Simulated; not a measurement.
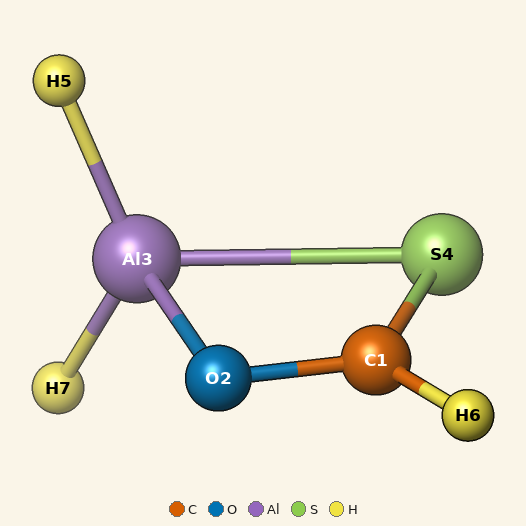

Depth is shown by fading: the farther an atom, the more it takes the colour of the background. The computed structure is the end point of a PBE-D4/def2-SVP optimisation. No frequency run is at hand to confirm it as a minimum.

How is the 4-membered ring C1–O2–Al3–S4 puckered?

It is planar. The Cremer–Pople amplitude Q is 0.00 Å.

Give the torsion angles round the ring, beginning with the bond from its second to its third atom.

0°, 0°, 0°, 0°.

Time and hardware: the calculation behind this (7 atoms in its input) needed 21 s of wall time on 2 threads of Arm Neoverse V1. The host was shared, and the program was a development build.
